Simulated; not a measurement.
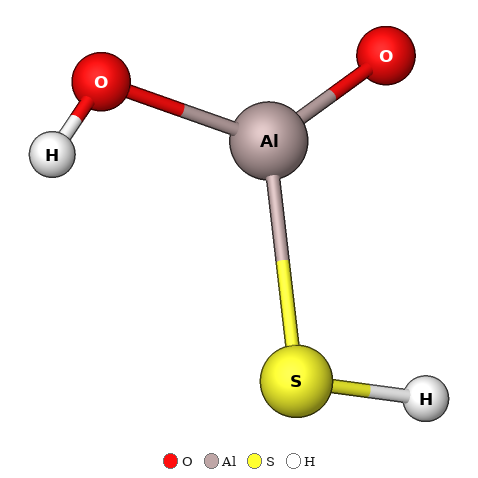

State: charge −1, singlet. The geometry was computed by an optimisation with PBE0-D4/def2-TZVPD. No frequency run is at hand to confirm it as a minimum. Method: RHF-CCSD(T), frozen core/def2-TZVPPD.

Predict the main results.

The species is AlH2O2S(-) (`[O-][Al]([OH])[SH]`).
- T1 diagnostic: 0.018

Timing: the CCSD(T)/def2-TZVPPD run behind this (6 atoms in its input) took 84 s of wall time on 2 threads of Arm Neoverse V2. The host was shared, so the time is rough. The program was a development build.
